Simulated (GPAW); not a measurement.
Excited-state calculation, with input and output: GeN2H4

System: GeN2H4 (Ge(NH2)2), SMILES [NH2][Ge][NH2].
Method: RT-TDDFT (PBE)/dzp, RKS, scalar-relativistic datasets (GPAW 26.7.0).

The geometry comes from this level: GFN2-xTB.

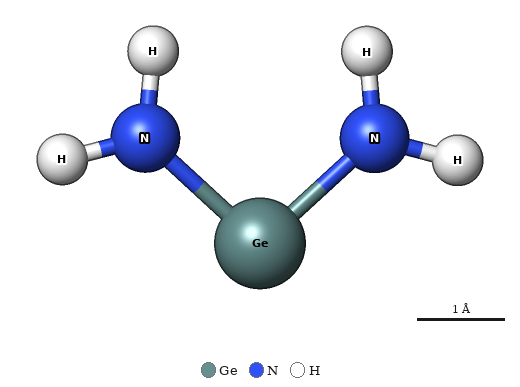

**Figure 1.** The structure as given in the input (ball-and-stick view, seen at a tilt). Sticks mark near contacts.

Input (run.py):
```python
import numpy as np
from ase import Atoms
from ase.units import Bohr
from gpaw import GPAW
from gpaw.lcaotddft import LCAOTDDFT
from gpaw.lcaotddft.dipolemomentwriter import DipoleMomentWriter
from gpaw.tddft.spectrum import photoabsorption_spectrum
from gpaw.utilities.adjust_cell import adjust_cell

# Atomic positions
positions_bohr = np.array(
              [[  0.020976,   1.704816,  -1.664433],
               [  2.547011,   0.025247,  -0.052364],
               [  4.392744,   0.333726,  -0.395312],
               [  2.357566,  -1.329536,   1.274110],
               [ -2.544573,   0.084150,  -0.054008],
               [ -4.382199,   0.459374,  -0.378342],
               [ -2.391524,  -1.277776,   1.270349]])
atoms = Atoms(['Ge', 'N', 'H', 'H', 'N', 'H', 'H'], positions=positions_bohr * Bohr)
adjust_cell(atoms, 5.0, h=0.3)

# GPAW settings
dft = GPAW(mode='lcao',
           basis='dzp',
           h=0.3,
           xc='PBE',
           convergence={'density': 1e-08},
           maxiter=200,
           symmetry='off',
           legacy_gpaw=True,
           txt='-')
atoms.calc = dft
atoms.get_potential_energy()
dft.write('gs.gpw', mode='all')

# Time propagation after a weak kick
td = LCAOTDDFT('gs.gpw', txt='td.txt')
DipoleMomentWriter(td, 'dm.dat')
td.absorption_kick([0.0, 0.0, 1e-05])
td.propagate(20, 300)
photoabsorption_spectrum('dm.dat', 'spec.dat', width=0.4, e_max=15, delta_e=0.1)
spec = np.loadtxt('spec.dat')
w, strength = spec[:, 0], spec[:, 3]
for i in range(1, len(w) - 1):
    if strength[i] > max(strength[i - 1], strength[i + 1], 0.02 * strength.max()):
        print(f'peak at {w[i]:6.2f} eV, S = {strength[i]:.4f} / eV')
```

Launch command:
```bash
python3 -u run.py | tee run.out
```

Output:
```
___ ___ ___ _ _ _
 |   |   |_  | | | |
 | | | | | . | | | |
 |__ |  _|___|_____|  26.7.0
 |___|_|

units:  Angstrom and eV
cores:  1
OpenMP: False

Versions:
  Python: 3.12.14
  ASE:    3.29.0
  Numpy:  2.5.5
  Scipy:  1.18.1
  Libxc:  7.0.0

        _gpaw.cpython-312-aarch64-linux-gnu.so

Input parameters:
  basis: dzp
  convergence: {density: 1e-08}
  h: 0.3
  maxiter: 200
  mode: lcao
  symmetry: off
  xc: PBE

System changes: positions, numbers, cell, pbc, initial_charges, initial_magmoms

Initialize ...

species:
  Ge:
    name:    Germanium
    Z:       32.0
    valence: 4
    core:    28
    charge:  0.0  # [|e|]
    file:    Ge.PBE.gz
    compensation charges:
      type: gauss
      rc: 0.32  # [Å]
      lmax: 2
    cutoffs:
      filter: 1.77  # [Å]
      core: 3.42  # [Å]
    projectors
    | kind |    occ | energy [eV] | rcut [Å] |
    |------|--------|-------------|----------|
    |   4s |  2.000 |     -11.726 |    1.005 |
    |   4p |  2.000 |      -3.896 |    1.005 |
    |    s |        |      15.485 |    1.005 |
    |    p |        |      23.315 |    1.005 |
    |    d |        |       0.000 |    1.005 |

    LCAO basis set for Ge:
      Name: dzp
      File: Ge.dzp.basis.gz
      Number of radial functions: 5
      Number of spherical harmonics: 13
        l=0, rc=6.6406 Bohr: 4s-sz confined orbital
        l=1, rc=8.9688 Bohr: 4p-sz confined orbital
        l=0, rc=3.7500 Bohr: 4s-dz split-valence wave
        l=1, rc=5.3281 Bohr: 4p-dz split-valence wave
        l=2, rc=8.9688 Bohr: d-type Gaussian polarization
      Number of RI-basis functions 0

  N:
    name:    Nitrogen
    Z:       7.0
    valence: 5
    core:    2
    charge:  0.0  # [|e|]
    file:    N.PBE.gz
    compensation charges:
      type: gauss
      rc: 0.18  # [Å]
      lmax: 2
    cutoffs:
      filter: 1.11  # [Å]
      core: 0.96  # [Å]
    projectors
    | kind |    occ | energy [eV] | rcut [Å] |
    |------|--------|-------------|----------|
    |   2s |  2.000 |     -18.583 |    0.603 |
    |   2p |  3.000 |      -7.089 |    0.529 |
    |    s |        |       8.629 |    0.603 |
    |    p |        |      20.123 |    0.529 |
    |    d |        |       0.000 |    0.577 |

    LCAO basis set for N:
      Name: dzp
      File: N.dzp.basis.gz
      Number of radial functions: 5
      Number of spherical harmonics: 13
        l=0, rc=4.8594 Bohr: 2s-sz confined orbital
        l=1, rc=6.0625 Bohr: 2p-sz confined orbital
        l=0, rc=2.6094 Bohr: 2s-dz split-valence wave
        l=1, rc=3.2656 Bohr: 2p-dz split-valence wave
        l=2, rc=6.0625 Bohr: d-type Gaussian polarization
      Number of RI-basis functions 0

  H:
    name:    Hydrogen
    Z:       1.0
    valence: 1
    core:    0
    charge:  0.0  # [|e|]
    file:    H.PBE.gz
    compensation charges:
      type: gauss
      rc: 0.15  # [Å]
      lmax: 2
    cutoffs:
      filter: 0.85  # [Å]
      core: 0.53  # [Å]
    projectors
    | kind |    occ | energy [eV] | rcut [Å] |
    |------|--------|-------------|----------|
    |   1s |  1.000 |      -6.494 |    0.476 |
    |    s |        |      20.717 |    0.476 |
    |    p |        |       0.000 |    0.476 |

    LCAO basis set for H:
      Name: dzp
      File: H.dzp.basis.gz
      Number of radial functions: 3
      Number of spherical harmonics: 5
        l=0, rc=6.4219 Bohr: 1s-sz confined orbital
        l=0, rc=3.6094 Bohr: 1s-dz split-valence wave
        l=1, rc=6.4219 Bohr: p-type Gaussian polarization
      Number of RI-basis functions 0

Reference energy: -60111.041510  # eV

Spin-paired calculation

Convergence criteria:
 Maximum [total energy] change in last 3 cyles: 0.0005 eV / valence electron
 Maximum integral of absolute [dens]ity change: 1e-08 electrons / valence electron
 Maximum integral of absolute [eigenst]ate change: 4e-08 eV^2 / valence electron
 Maximum number of scf [iter]ations: 200
 (Square brackets indicate name in SCF output, whereas a 'c' in
 the SCF output indicates the quantity has converged.)

Symmetries present (total): 1

  ( 1  0  0)
  ( 0  1  0)
  ( 0  0  1)

1 k-point (Gamma)
1 k-point in the irreducible part of the Brillouin zone
       k-points in crystal coordinates                weights
   0:     0.00000000    0.00000000    0.00000000          1/1

Wave functions: LCAO
  Diagonalizer: Serial LAPACK
  Atomic Correction: dense with blas
  Data-type: float

Occupation numbers: # Zero width

Eigensolver
   LCAO using direct dense diagonalizer

Densities:
  Coarse grid: 52*40*40 grid
  Fine grid: 104*80*80 grid
  Total Charge: 0.000000

Density mixing:
  Method: separate
  Backend: msr1
  Linear mixing parameter: 0.05
  old densities: 10
  Width of damping distribution: 1.1
  Damping of long wavelength oscillations: 1  # (no daming)

Hamiltonian:
  XC and Coulomb potentials evaluated on a 104*80*80 grid
  Using the PBE Exchange-Correlation functional
  Interpolation: tri-quintic (5. degree polynomial)
  Poisson solver: FastPoissonSolver using
    Stencil: 6*3+1=19 point O(h^6) finite-difference Laplacian
    FFT axes: []
    FST axes: [np.int64(1), np.int64(2), np.int64(0)]

XC parameters: PBE with 2 nearest neighbor stencil

Memory estimate:
  Process memory now: 180.52 MiB
  Calculator: 42.27 MiB
    Density: 29.07 MiB
      Arrays: 15.90 MiB
      Localized functions: 1.34 MiB
      Mixer: 11.84 MiB
    Hamiltonian: 10.50 MiB
      Arrays: 10.40 MiB
      XC: 0.00 MiB
      Poisson: 0.00 MiB
      vbar: 0.10 MiB
    Wavefunctions: 2.70 MiB
      C [qnM]: 0.01 MiB
      S, T [2 x qmm]: 0.05 MiB
      P [aqMi]: 0.00 MiB
      BasisFunctions: 2.64 MiB
      Eigensolver: 0.00 MiB

Total number of cores used: 1

Number of atoms: 7
Number of atomic orbitals: 59
Number of bands in calculation: 15
Number of valence electrons: 18
Bands to converge: occupied

... initialized

Initializing position-dependent things.

Density initialized from atomic densities
        .-------------------------------------.
       /|                                     |
      / |                                     |
     /  |                                     |
    /   |                                     |
   /    |                                     |
  /     |                                     |
 *      |                                     |
 |      |                                     |
 |      |                                     |
 |      |           H     H                   |
 |      |         H N      N H                |
 |      |               Ge                    |
 |      |                                     |
 |      |                                     |
 |      .-------------------------------------.
 |     /                                     /
 |    /                                     /
 |   /                                     /
 |  /                                     /
 | /                                     /
 |/                                     /
 *-------------------------------------*

Atomic positions and initial magnetic moments

Positions:
   0 Ge     7.808310    6.802855    5.222495    ( 0.0000,  0.0000,  0.0000)
   1 N      9.145030    5.914065    6.075565    ( 0.0000,  0.0000,  0.0000)
   2 H     10.121750    6.077305    5.894085    ( 0.0000,  0.0000,  0.0000)
   3 H      9.044780    5.197145    6.777505    ( 0.0000,  0.0000,  0.0000)
   4 N      6.450680    5.945235    6.074695    ( 0.0000,  0.0000,  0.0000)
   5 H      5.478250    6.143795    5.903065    ( 0.0000,  0.0000,  0.0000)
   6 H      6.531670    5.224535    6.775515    ( 0.0000,  0.0000,  0.0000)

Unit cell:
           periodic     x           y           z      points  spacing
  1. axis:    no    15.600000    0.000000    0.000000    52     0.3000
  2. axis:    no     0.000000   12.000000    0.000000    40     0.3000
  3. axis:    no     0.000000    0.000000   12.000000    40     0.3000

  Lengths:  15.600000  12.000000  12.000000
  Angles:   90.000000  90.000000  90.000000

Effective grid spacing dv^(1/3) = 0.3000

iter:   1 00:00:00   -32.979104        c
iter:   2 00:00:01   -32.132939        c -0.65
iter:   3 00:00:01   -29.777832        c -0.70
iter:   4 00:00:01   -29.725576        c -1.17
iter:   5 00:00:01   -29.706955        c -1.42
iter:   6 00:00:01   -29.704449        c -2.21
iter:   7 00:00:02   -29.704367c       c -2.77
iter:   8 00:00:02   -29.704349c       c -3.33
iter:   9 00:00:02   -29.704348c       c -3.81
iter:  10 00:00:02   -29.704348c       c -4.36
iter:  11 00:00:02   -29.704348c       c -4.56
iter:  12 00:00:03   -29.704348c       c -5.29
iter:  13 00:00:03   -29.704348c       c -5.86
iter:  14 00:00:03   -29.704348c       c -6.36
iter:  15 00:00:03   -29.704348c       c -7.25
iter:  16 00:00:03   -29.704348c       c -7.90
iter:  17 00:00:04   -29.704348c       c -8.52c

Converged after 17 iterations.

Dipole moment: (-0.002897, -0.233789, 0.228345) |e|*Ang

Energy contributions relative to reference atoms: (reference = -60111.041510)

Kinetic:        +49.883319
Potential:      -51.005995
External:        +0.000000
XC:             -33.863359
Entropy (-ST):   +0.000000
Local:           +5.281686
SIC:             +0.000000
--------------------------
Free energy:    -29.704348
Extrapolated:   -29.704348

 Band  Eigenvalues  Occupancy
    0    -20.89422    2.00000
    1    -20.20923    2.00000
    2    -12.87140    2.00000
    3    -11.87398    2.00000
    4    -11.34251    2.00000
    5     -9.14817    2.00000
    6     -6.53343    2.00000
    7     -5.58323    2.00000
    8     -5.26128    2.00000
    9     -1.03229    0.00000
   10      0.91864    0.00000
   11      1.47012    0.00000
   12      3.06139    0.00000
   13      3.46462    0.00000
   14      3.49936    0.00000

Fermi level: -3.14678

Gap: 4.229 eV
Transition (v -> c):
  (s=0, k=0, n=8, [0.00, 0.00, 0.00]) -> (s=0, k=0, n=9, [0.00, 0.00, 0.00])
No difference between direct/indirect transitions
Writing to gs.gpw (mode='all')

Calculating photoabsorption spectrum from file "dm.dat"
Sinc contamination 0.0012972092969673178
Sinc contamination 0.00129721
Calculated photoabsorption spectrum saved to file "spec.dat"
peak at   5.50 eV, S = 0.1151 / eV
peak at   7.30 eV, S = 0.2749 / eV
peak at   9.50 eV, S = 0.4198 / eV
peak at  10.30 eV, S = 0.3414 / eV
peak at  12.40 eV, S = 0.4474 / eV
peak at  13.50 eV, S = 0.4364 / eV
```

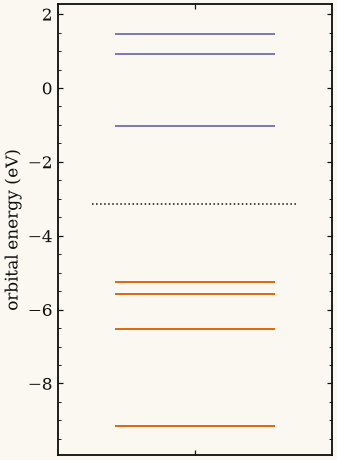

**Figure 2.** Orbital energies near the frontier; the dotted line parts filled from empty levels, and levels within 0.02 eV of each other stand side by side. Highest filled −5.26 eV, lowest empty −1.03 eV, 4.23 eV apart.

Results in brief:

| quantity | value |
| --- | --- |
| outcome | converged |
| energy relative to the program's reference atoms | −29.7043 eV |
| basis functions | 59 |
| HOMO | −5.26 eV |
| LUMO | −1.03 eV |
| dipole moment | 1.57 D |
| hardware | 1 thread of Arm Neoverse V2, 24 GiB of memory available, shared host |
| wall time | 2 min |
| peak memory | 0.27 GiB |

Notes:

On so coarse a grid the energy depends on the position of the molecule, which gives spurious forces.
